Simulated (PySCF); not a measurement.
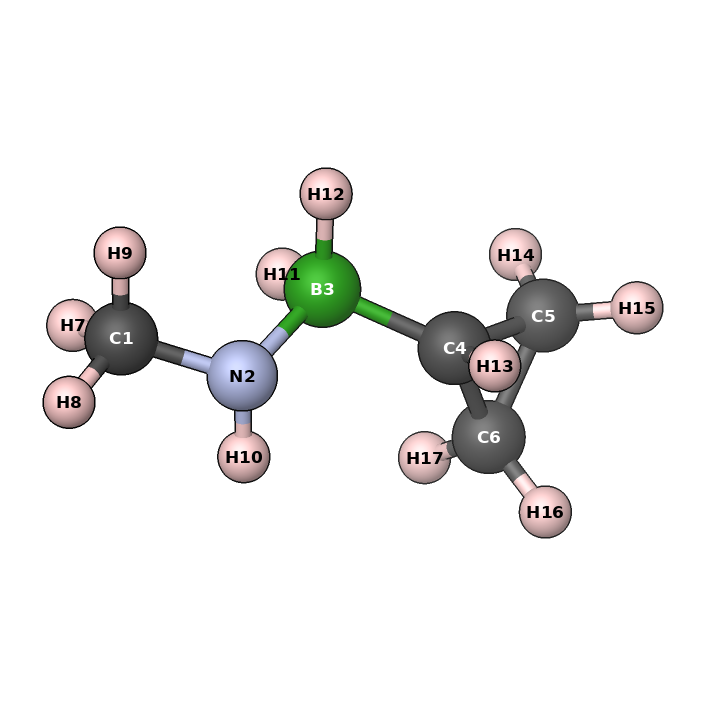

State: charge −1, singlet. The geometry was computed by an optimisation with GFN2-xTB. No frequency run is at hand to confirm it as a minimum. Properties computed with B3LYP/pcJ-1 indirect spin-spin coupling, non-relativistic, gas phase (PySCF 2.14.0). Isotopes: 11B, 13C, 1H, 15N.

Give the spin–spin coupling constants of these pairs, with the number of bonds between them: C1/N2, N2/B3, N2/H10, B3/H12, N2/C4, B3/H14, B3/H15.

```json
{"pair": "C1, N2", "bonds apart": "1", "J (Hz)": "−2.6"}
{"pair": "N2, B3", "bonds apart": "1", "J (Hz)": "−11.4"}
{"pair": "N2, H10", "bonds apart": "1", "J (Hz)": "−60.0"}
{"pair": "B3, H12", "bonds apart": "1", "J (Hz)": "91.1"}
{"pair": "N2, C4", "bonds apart": "2", "J (Hz)": "−5.6"}
{"pair": "B3, H14", "bonds apart": "3", "J (Hz)": "4.6"}
{"pair": "B3, H15", "bonds apart": "3", "J (Hz)": "2.6"}
```

The geometry is semi-empirical. Around B such bond lengths and angles can be off by a tenth of an ångström or more and by several degrees, and values that hang on the shape move with them.

Time and hardware: the B3LYP/pcJ-1 indirect spin-spin coupling run behind this (17 atoms in its input) took 46 s on one thread of Arm Neoverse V2, with a peak memory of 1 GiB. The host was shared, so the time is rough.
